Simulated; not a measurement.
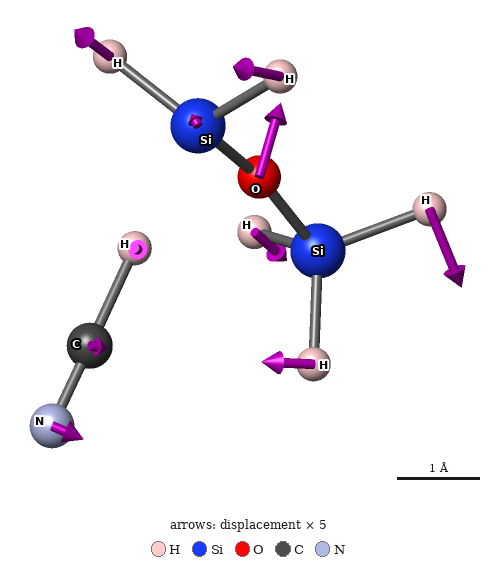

A constrained relaxation of CH6NOSi2 (multiplicity 2). The starting structure is drawn; purple arrows show the displacements, 5 times their true length. The two geometries are superimposed by the best rigid fit.

Style: ball-and-stick. Shown from a free direction.

The reaction that was planned forms H1–C5 and breaks H1–Si2 (atoms numbered from 1 in input order).

Computed with an electronic-structure code, UKS PBE0-D4/def2-SVP.

Input file:
```yaml
crystal:
  periodic: [false, false, false]
  atoms:
    - {symbol: H, position_ang: [-1.434800, 1.173900, -0.257800]}
    - {symbol: Si, position_ang: [0.399100, 1.412800, 0.040600]}
    - {symbol: O, position_ang: [0.956000, -0.099100, 0.136000]}
    - {symbol: Si, position_ang: [1.214800, -1.698600, 0.271300]}
    - {symbol: C, position_ang: [-2.762400, 0.840700, -0.518000]}
    - {symbol: N, position_ang: [-3.843500, 0.555200, -0.750500]}
    - {symbol: H, position_ang: [0.968100, 2.017200, -1.154400]}
    - {symbol: H, position_ang: [0.643400, 2.065800, 1.318200]}
    - {symbol: H, position_ang: [1.867700, -2.087200, -0.975600]}
    - {symbol: H, position_ang: [-0.089000, -2.330700, 0.451800]}
    - {symbol: H, position_ang: [2.080600, -1.849800, 1.438400]}
basis:
  gaussian: {orbitals: def2-SVP}
magnetization: {spin_polarized: true, initial_magnetization: 1}
hamiltonian: {xc: pbe0, dispersion: d4}
relax: {f_tol: 0.04, max_steps: 150, escape_saddle: false, constraints: [{distance: [0, 4]}, {distance: [0, 1]}]}
```

Launched with:
```bash
dft run in.yaml --threads 8 --pin off --events-out ev --progress --plain --max-ram 19148MiB
```

**What happened in the run?**

H11 moves most after the best rigid fit: 0.22 Å. By element the largest moves are H 0.22 Å, O 0.20 Å, N 0.08 Å, C 0.05 Å, Si 0.04 Å. Near-neighbour distances that change, for instance: O3–Si4 1.626 → 1.669 Å, Si2–H7 1.455 → 1.491 Å, Si2–O3 1.614 → 1.635 Å, C5–N6 1.142 → 1.160 Å. Among the angles between lasting bonds that change: Si2–O3–Si4 168.9° → 156.5°, H7–Si2–H8 118.0° → 113.0°, O3–Si2–H7 107.6° → 111.5°. Over 6 geometry steps the energy falls by 4.28 kcal/mol. Largest force component left free by the constraints: 2.3 eV/Å at the start, 0.037 eV/Å at the end.

Time and hardware: the PBE0-D4/def2-SVP run behind this (11 atoms in its input) needed 1.7 min (wall time) on 8 threads of Intel Xeon at 2.5 GHz. The host was shared, so the time is rough. The program was a development build.
